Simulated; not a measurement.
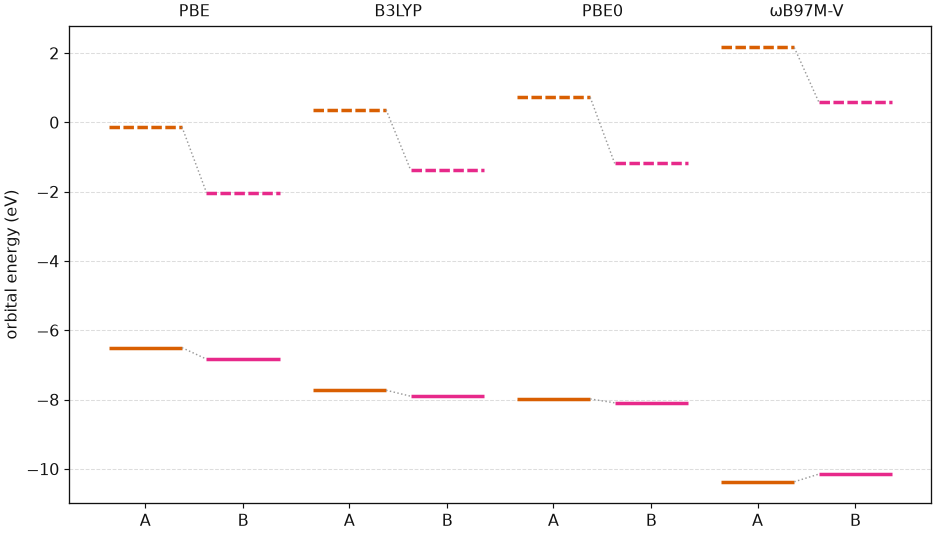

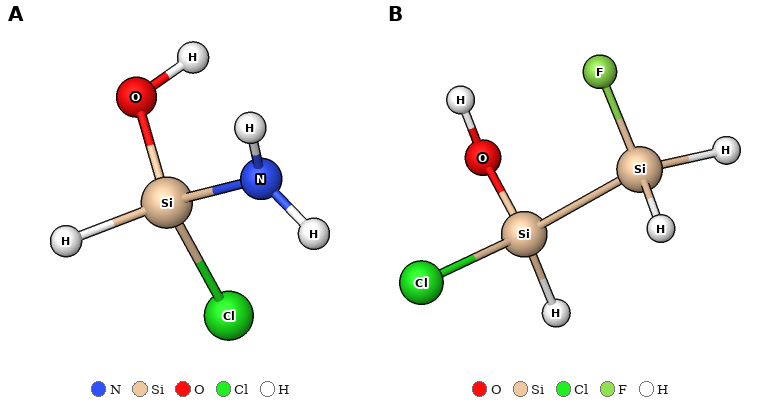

One change: A, SiNH₄OCl (SMILES N[Si@@H](O)Cl), becomes B, Si₂H₄OClF (SMILES O[Si@H](Cl)[SiH2]F). NH₂ on Si is replaced by SiH₂F (bound through Si). HOMO (solid) and LUMO (dashed) computed in def2-TZVPP at PBE0-D4/def2-TZVP geometries, both minima by their frequencies, gas phase. Empty levels above zero depend strongly on the basis.

Q: What does the change do to HOMO and LUMO?

A: PBE: the HOMO falls by 0.33 eV, the LUMO falls by 1.89 eV, and the separation goes from 6.37 to 4.80 eV. B3LYP: the HOMO falls by 0.17 eV, the LUMO falls by 1.74 eV, and the separation goes from 8.09 to 6.53 eV. PBE0: the HOMO falls by 0.11 eV, the LUMO falls by 1.91 eV, and the separation goes from 8.71 to 6.91 eV. ωB97M-V: the HOMO rises by 0.22 eV, the LUMO falls by 1.57 eV, and the separation goes from 12.53 to 10.74 eV.

Q: Do the functionals agree on the effect?

A: Not on every direction; the HOMO shift lies between −0.33 and 0.22 eV and the LUMO shift between −1.91 and −1.57 eV, while the separations themselves differ by up to 6.2 eV between functionals.

Note: one conformer of each flexible molecule.
